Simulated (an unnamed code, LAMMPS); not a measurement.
# Amorphous carbon (174 atoms): cost and accuracy of settings, part 3 of 4

Aim: see how far forces, energy and pressure of amorphous carbon (174 atoms) move when the settings change, and what each change costs. A setting counts as converged where the r.m.s. difference of forces stays under 1 % of the r.m.s. force.

unnamed code; Kohn-Sham DFT, PBE, PAW (set soft_2), plane waves.

The cell: 174 C. The quench rate of 120 K/ps is many orders above laboratory rates. The starting topology of bonds comes from the classical model. Sampling is at Γ alone, for a cell whose shortest periodic width is 12 Å.

So far. Step 10 (Cutoff 350 eV): Forces differ from the reference by 9.7 meV/Å r.m.s., 0.68 % of their size, within a tolerance of 1 %; the energy by +27 meV/atom and the pressure by -0.16 GPa.

## Step 11: Spin polarised

Spin is switched on, but no starting moments are typed.

File input.yaml:

```yaml
crystal:
  lattice:
    - [11.5149, 0.0, 0.0]
    - [0.0, 11.5149, 0.0]
    - [0.0, 0.0, 11.5149]
  atoms:
    [... the 174 atom lines of step 3 ...]
kpoints:
  mp_grid: { grid: [1, 1, 1] }
hamiltonian:
  xc: pbe
scf:
  occupations: { method: fermi_dirac, width: 0.025 }
output:
  forces: true
  stress: true
  populations: true
  dos:
    method: { smearing: { sigma: 0.15 } }
    de: 0.1
    projected: { site_lists: { C: [C] } }
  eigenvalues: true
magnetization:
  spin_polarized: true
```

Run with:

```console
$ dft run input.yaml --threads 4 --pin off --max-ram 8192MiB --backend cpu --events-out ev --progress --plain --runs-dir out
```

Numbers of over 12 decimals in the logs are rounded to 6 here.

What it wrote:

```text
[...]
Crystal: 174 atoms, lattice volume = 1526.794 Å³
Basis set: ecut = 420 eV, 29855 PW (Γ), exchange–correlation on 160×160×160 points (8 copies of the dense FFT grid, shifted against one another)
Bands: 522, of which v1, the nominal top of the filled ones, is band 348 counted from 1 (347 counted from 0)
Symmetry: 1 space group operations
[...]
k-points: 1
[...]
SCF iter   1: F=—  HF=-43526.178720 eV  |F-HF|=—  |Δ(HF+E_count)|=         —  Δρ=5.29e-2 (↑5.29e-2 ↓5.29e-2)  dr2=1.59e2  dr2_m=0.00e0  M=0.000 μB ∫|m|=0.000 μB  β_m=0.30  ethr=3.10e-3  ⟨swp⟩=5.0  Hψ=2041  notcnv=0  defer=132
[...]
spin=Collinear: Kerker preconditioning applied to the charge; magnetization (m = ρ↑ − ρ↓) channel mixes plain (no charge-response kernel on spin).
SCF iter   2: F=—  HF=-43505.419284 eV  |F-HF|=—  |Δ(HF+E_count)|=    2.08e1  Δρ=3.88e-2 (↑3.88e-2 ↓3.88e-2)  dr2=8.47e1  dr2_m=0.00e0  M=0.000 μB ∫|m|=0.000 μB  β_m=0.65  ethr=3.10e-3  ⟨swp⟩=3.0  Hψ=971  notcnv=0  defer=152
SCF iter   3: F=—  HF=-43477.772833 eV  |F-HF|=—  |Δ(HF+E_count)|=    2.76e1  Δρ=1.28e-2 (↑1.28e-2 ↓1.28e-2)  dr2=2.14e1  dr2_m=0.00e0  M=0.000 μB ∫|m|=0.000 μB  β_m=0.59  ethr=3.10e-3  ⟨swp⟩=4.0  Hψ=749  notcnv=0  defer=152
[...]
SCF iter  37: F=—  HF=-43476.171720 eV  |F-HF|=—  |Δ(HF+E_count)|=   6.07e-8  Δρ=8.93e-7 (↑8.93e-7 ↓8.77e-7)  dr2=2.59e-8  dr2_m=7.91e-9  M=5.899 μB ∫|m|=11.320 μB  β_m=1.00  ethr=3.23e-12  ⟨swp⟩=3.0  Hψ=2440  notcnv=0
SCF iter  38: F=-43476.171720 eV  HF=-43476.171720 eV  |F-HF|=1.09e-8  |Δ(HF+E_count)|=   3.40e-8  Δρ=7.80e-7 (↑7.80e-7 ↓6.26e-7)  dr2=2.06e-8  dr2_m=3.90e-9  M=5.899 μB ∫|m|=11.320 μB  ethr=3.23e-12  ⟨swp⟩=3.0  Hψ=2389  notcnv=0
SCF 1 converged in 38 iterations: F = -43476.171720 eV  dr2 = 2.06e-8
[...]
SCF converged after 38 iterations
Magnetization: 5.8992 μB (350.9496 up, 345.0504 down)
Absolute magnetization: 11.3305 μB (∫|ρ↑−ρ↓|, with the PAW one-centre terms)
[...]
Per-site moments (μB) at R_I (Å): [(-0.048734, 0.608521), (0.00311914, 0.579635), (0.013073, 0.629115), (-0.00228426, 0.623886), (-0.025292, 0.608258), [...]
Free energy (F): -43476.171720 eV
[...]
Internal energy: -43476.114808 eV  (E = F + TS)
E sigma→0 (E₀):  -43476.143264 eV
Entropy (-TS):   -0.056911 eV (-0.327 meV/atom)
Fermi energy:    7.057599 eV
[...]
Σ components = -43476.171720   (vs F -43476.171720, Δ=0.00e0)
--- Forces (eV/Å), atoms counted from 1 ---
  atom   1  C      1.22973093     0.75079292     1.60156619
  atom   2  C      1.34716184    -1.30406120    -1.41757098
  atom   3  C      0.91615062    -0.03514629     0.13850676
  atom   4  C     -2.44515155     0.99291970    -1.78260469
[...]
atom 174  C      1.16522741    -1.20101073    -0.41655535
  max |Σ_I F_I| component: 3.04e-5 eV/Å
--- Stress (GPa, compression-positive) ---
      -22.987394      -0.491331      -1.117270
       -0.491331     -18.402637       2.596099
       -1.117270       2.596099     -21.369985
  P = ⅓ Tr σ = -20.9200 GPa (-209.200 kbar)
--- Band table (eV) ---
[...]
--- Löwdin populations: 174 sites ---
  site symbol       q [e]    m [muB]
     0      C      3.9297    -0.1290
     1      C      3.9096     0.0107
     2      C      3.9915     0.0274
[...]
173      C      3.9813    -0.0928
  spilling = 0.007674 (of n_electrons = 696.000000)
```

It took 3.1 min on 4 threads of Arm Neoverse V1, shared host; peak memory 3.9 GiB; 12 min of CPU time.

The program notes that spin was on with no starting moments and the stability of the SCF solution was not settled.

Forces differ from the reference by 89 meV/Å r.m.s., 6.2 % of their size; the energy by -1.9 meV/atom and the pressure by +0.20 GPa. It took 3.1 min and 38 cycles; the reference's time can't be set against it, since the two runs asked for unlike analyses. With spin the free energy lies 1.9 meV/atom lower, so the unpolarised reference isn't the lowest state found.

The run gave:

| Item | Value |
| --- | --- |
| free energy | -43476.1717 eV |
| free energy per atom | -249.8631 eV/atom |
| SCF cycles | 38 |
| pressure | -20.92 GPa |
| r.m.s. force component | 1.423 eV/Å |
| longest force | 5.411 eV/Å |
| Fermi energy | 7.058 eV |
| levels partly filled by over 2 per cent | 5 |
| total moment | 5.899 μB |
| absolute moment | 11.33 μB |
| spilling of the projection | 0.007674 |

Length of the force by element and coordination:

| element | coordination | atoms | mean length of the force (eV/Å) | spread | least | most |
| --- | --- | --- | --- | --- | --- | --- |
| C | all | 174 | 2.25 | 1.02 | 0.426 | 5.41 |
| C | 2 | 3 | 4.21 | 0.775 | 3.15 | 4.98 |
| C | 3 | 156 | 2.24 | 0.993 | 0.426 | 5.41 |
| C | 4 | 15 | 1.87 | 0.869 | 0.595 | 3.42 |

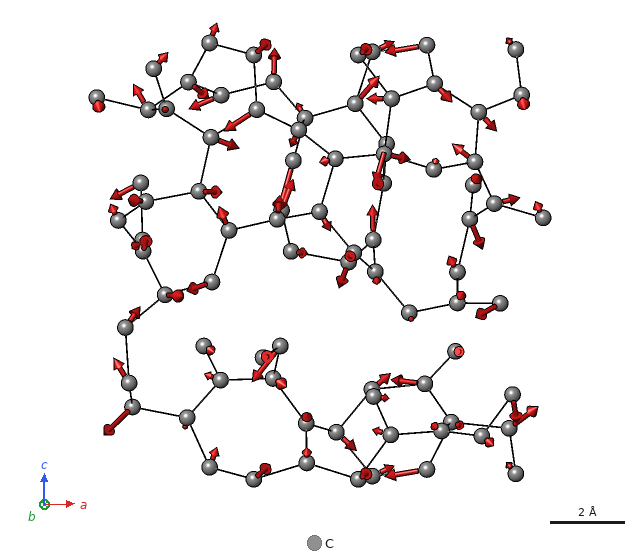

Forces as arrows; the longest in the cell is 5.41 eV/Å. Drawn is a slice 4 Å thick, seen along the normal of the ac plane.

The mean of these charges, 0.031 e, is only the charge that the projection spills.

Löwdin charges by element and coordination (they lack the spilled electrons, 0.031 e an atom on average):

| element | coordination | atoms | mean charge (e) | spread | least | most |
| --- | --- | --- | --- | --- | --- | --- |
| C | all | 174 | 0.0307 | 0.0271 | -0.0662 | 0.0912 |
| C | 2 | 3 | -0.0358 | 0.0294 | -0.0662 | 0.004 |
| C | 3 | 156 | 0.0305 | 0.0262 | -0.0406 | 0.0912 |
| C | 4 | 15 | 0.0465 | 0.0095 | 0.0299 | 0.065 |

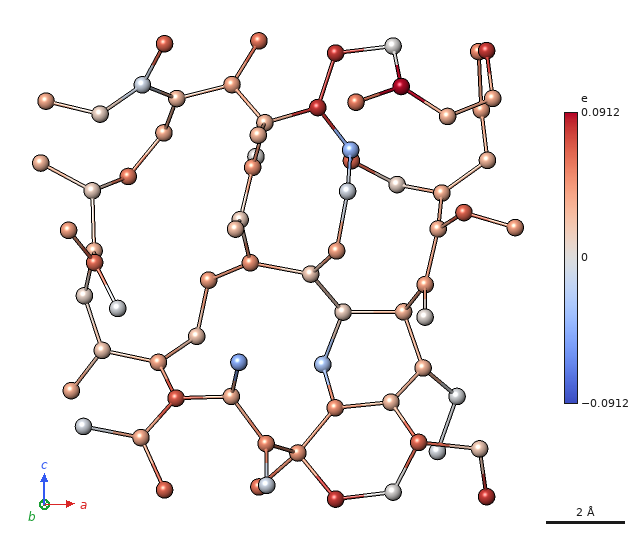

Atoms coloured by Löwdin charge. Drawn is a slice 4 Å thick, seen along the normal of the ac plane.

Magnetic moments by element and coordination:

| element | coordination | atoms | mean moment (μB) | spread | least | most |
| --- | --- | --- | --- | --- | --- | --- |
| C | all | 174 | 0.0148 | 0.0509 | -0.152 | 0.297 |
| C | 2 | 3 | 0.0248 | 0.0256 | -0.0112 | 0.0468 |
| C | 3 | 156 | 0.0159 | 0.0534 | -0.152 | 0.297 |
| C | 4 | 15 | 0.0021 | 0.0071 | -0.0138 | 0.018 |

Density of states as counts of states in windows of 1 eV (from the Fermi level), total and the larger projections:

| from (eV) | to (eV) | total up | total down | C p | C s |
| --- | --- | --- | --- | --- | --- |
| -14 | -13 | 13.5 | 13.4 | 12.4 | 14.2 |
| -13 | -12 | 15.6 | 15.5 | 16.5 | 14.4 |
| -12 | -11 | 14.1 | 14.4 | 17.1 | 11.1 |
| -11 | -10 | 15.1 | 14.9 | 20.5 | 9.3 |
| -10 | -9 | 18.1 | 18.0 | 27.7 | 8.1 |
| -9 | -8 | 20.4 | 20.3 | 34.6 | 5.7 |
| -8 | -7 | 28.2 | 27.7 | 50.6 | 4.8 |
| -7 | -6 | 30.5 | 30.7 | 57.2 | 3.7 |
| -6 | -5 | 30.2 | 30.4 | 57.6 | 2.8 |
| -5 | -4 | 17.3 | 17.8 | 33.5 | 1.5 |
| -4 | -3 | 15.9 | 15.4 | 29.4 | 1.7 |
| -3 | -2 | 19.4 | 19.2 | 36.2 | 2.2 |
| -2 | -1 | 21.1 | 20.1 | 38.6 | 2.3 |
| -1 | 0 | 25.1 | 21.6 | 43.5 | 2.7 |
| 0 | 1 | 19.9 | 23.1 | 39.6 | 2.7 |
| 1 | 2 | 18.6 | 19.9 | 35.2 | 2.6 |
| 2 | 3 | 17.8 | 18.1 | 32.8 | 2.2 |
| 3 | 4 | 13.7 | 13.8 | 24.6 | 2.0 |
| 4 | 5 | 8.4 | 9.0 | 15.0 | 1.5 |

Between -21 and -14 eV lie 132 more states.

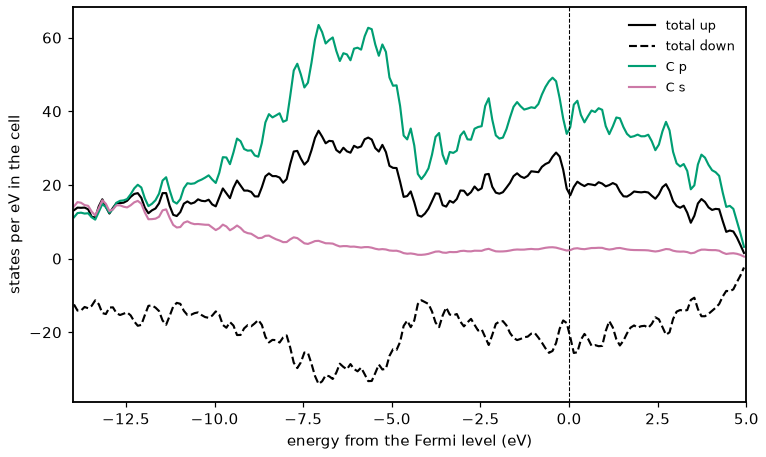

Total and projected density of states, with the broadening of the input. Down spins are drawn downwards.

The levels nearest the highest filled one (over half full), pooled over k-points and spins:

| level less the highest filled one (eV) | occupation |
| --- | --- |
| -0.120 | 0.998 |
| -0.106 | 0.996 |
| -0.0921 | 0.993 |
| -0.0822 | 0.99 |
| -0.0145 | 0.863 |
| 0 | 0.779 |
| 0.0637 | 0.217 |
| 0.0932 | 0.078 |
| 0.102 | 0.056 |
| 0.133 | 0.017 |
| 0.158 | 0.006 |
| 0.170 | 0.004 |

## Step 12: Another setting: basis.ecutwfc = "14.7 Ry"

Changed here: basis.ecutwfc = "14.7 Ry".

Edit input.yaml of step 11 so:

```diff
@@ -8,3 +8,3 @@
 kpoints:
-  mp_grid: { grid: [1, 1, 1] }
+  mp_grid: { grid: [1, 1, 1], shift: [0.0, 0.0, 0.0] }
 hamiltonian:
@@ -22,3 +22,3 @@
   eigenvalues: true
-magnetization:
-  spin_polarized: true
+basis:
+  ecutwfc: "14.7 Ry"
```

What it wrote:

```text
[...]
Crystal: 174 atoms, lattice volume = 1526.794 Å³
Basis set: ecut = 200.003689 eV, 9795 PW (Γ), exchange–correlation on 108×108×108 points (8 copies of the dense FFT grid, shifted against one another)
Bands: 522, of which v1, the nominal top of the filled ones, is band 348 counted from 1 (347 counted from 0)
Symmetry: 1 space group operations
[...]
k-points: 1
[...]
SCF iter   1: F=—  HF=-43210.211075 eV  |F-HF|=—  |Δ(HF+E_count)|=         —  Δρ=5.66e-2  dr2=2.40e1  ethr=1.77e-3  ⟨swp⟩=6.0  Hψ=2307  notcnv=0  defer=101
[...]
SCF iter  13: F=-43205.817396 eV  HF=-43205.817396 eV  |F-HF|=1.18e-8  |Δ(HF+E_count)|=   6.71e-9  Δρ=8.28e-7  dr2=1.63e-8  ethr=1.44e-11  ⟨swp⟩=3.0  Hψ=1157  notcnv=0
SCF 1 converged in 13 iterations: F = -43205.817396 eV  dr2 = 1.63e-8
[...]
SCF converged after 13 iterations
Free energy (F): -43205.817396 eV
[...]
Internal energy: -43205.690759 eV  (E = F + TS)
E sigma→0 (E₀):  -43205.754078 eV
Entropy (-TS):   -0.126637 eV (-0.728 meV/atom)
Fermi energy:    7.364874 eV
[...]
--- Forces (eV/Å), atoms counted from 1 ---
  atom   1  C      1.35777610     0.55273664     1.43574562
  atom   2  C      1.52054164    -1.36335069    -1.28839175
  atom   3  C      0.81608899    -0.37939880    -0.15049244
  atom   4  C     -2.40913376     0.09920669    -1.09108789
  atom   5  C     -1.87242002     2.50897986    -1.14697301
  atom   6  C     -0.79143366     0.04366837    -0.90936586
  atom   7  C     -0.27981991    -0.14533490    -0.56567241
  atom   8  C     -1.50032276    -0.50175160     1.36949370
  atom   9  C     -0.80333817     1.63966402    -2.28248803
  atom  10  C      0.73836815    -0.16824299     1.47599452
  atom  11  C     -1.19086941    -1.74240708     1.63312260
  atom  12  C      0.90327601     0.03335699     0.13596696
  atom  13  C      1.02202511    -0.76735587    -1.95375632
  atom  14  C     -0.58577234    -0.80144717     0.17395316
[...]
atom 173  C     -2.24238619    -1.00800719     1.16437265
  atom 174  C      1.28868868    -0.58397195     0.14654401
  max |Σ_I F_I| component: 4.41e-5 eV/Å
--- Stress (GPa, compression-positive) ---
       -2.214517      -0.484077      -1.100832
       -0.484076       0.415800       3.002750
       -1.100832       3.002750      -0.130778
  P = ⅓ Tr σ = -0.6432 GPa (-6.432 kbar)
--- Band table (eV) ---
[...]
--- Löwdin populations: 174 sites ---
  site symbol       q [e]
     0      C      3.9279
     1      C      3.9156
     2      C      3.9918
[...]
173      C      3.9858
  spilling = 0.007845 (of n_electrons = 696.000000)
```

The job ended after 25 s (4 threads; peak memory 1 GiB).

Forces differ from the reference by 338 meV/Å r.m.s., 24 % of their size, far over a tolerance of 1 %; the energy by +1552 meV/atom and the pressure by +20 GPa.

## Step 13: What each setting buys

Differences are against the plane-wave reference (Kohn-Sham DFT, PBE, PAW (set soft_2), plane waves), whose r.m.s. force component is 1.42 eV/Å. Energies are set beside the reference only for runs with its functional, potentials and electron count. The program adds a Pulay correction for the finite basis to its stress, so pressure follows the cutoff otherwise than in a code without one. Times are for 4 threads of Arm Neoverse V1, shared host. The reference's time includes grids, which some other runs skip.

| run | Δ force, r.m.s. (meV/Å) | share of r.m.s. force (%) | Δ energy (meV/atom) | Δ pressure (GPa) | cycles | time | host memory (GiB) |
| --- | --- | --- | --- | --- | --- | --- | --- |
| reference | - | - | - | - | 14 | 52 s | 2.3 |
| functional LDA | 71.4 | 5.02 | - | -8.46 | 14 | 47 s | 2.1 |
| dispersion D3(BJ) | 36.8 | 2.59 | - | -2.00 | 14 | 48 s | 2.2 |
| support functions low | 1.00 | 0.0707 | -3.51 | -0.0091 | 16 | 2.8 min | 3.0 |
| functional RPBE | 30.8 | 2.17 | - | 3.89 | 14 | 48 s | 2.2 |
| own harder PAW set (820 eV) | 1.65 | 0.116 | - | -0.0337 | 16 | 2 min | 5.1 |
| cutoff 600 eV | 0.707 | 0.0497 | -3.09 | -0.0035 | 14 | 81 s | 3.5 |
| cutoff 350 eV | 9.66 | 0.680 | 26.9 | -0.156 | 14 | 42 s | 1.8 |
| spin polarised | 88.8 | 6.25 | -1.86 | 0.195 | 38 | 3.1 min | 3.9 |
| basis.ecutwfc = "14.7 Ry" | 338 | 23.8 | 1552 | 20.5 | 13 | 25 s | 1.00 |

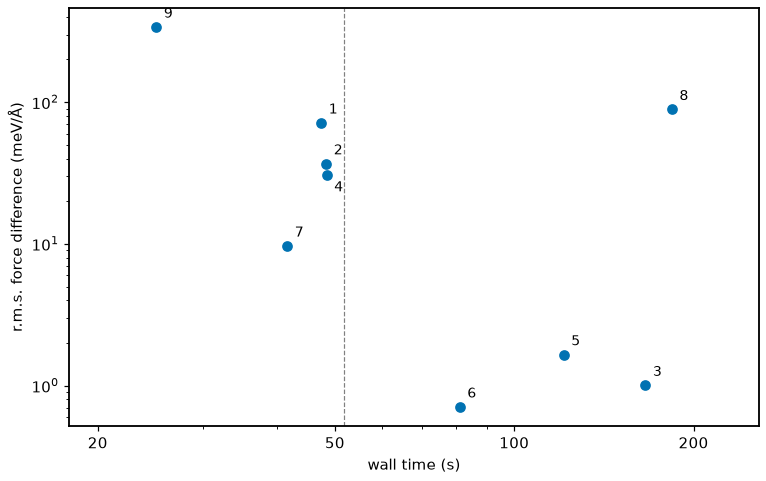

Force difference from the reference against wall time; the dashed line marks the reference's time. Points: 1 functional LDA; 2 dispersion D3(BJ); 3 support functions low; 4 functional RPBE; 5 own harder PAW set (820 eV); 6 cutoff 600 eV; 7 cutoff 350 eV; 8 spin polarised; 9 basis.ecutwfc = "14.7 Ry".

(Part 3 of 4 ends here.)

[Logs are printed without paths, hosts, clocks, repeated set-up lines and the standing remarks that a program may print on its own settings, such as how far it seeks lower states.]

[Hosts, paths, dates, database ids (printed as entryN), source tags and the programs' standing remarks are cut or masked in the printed files.]
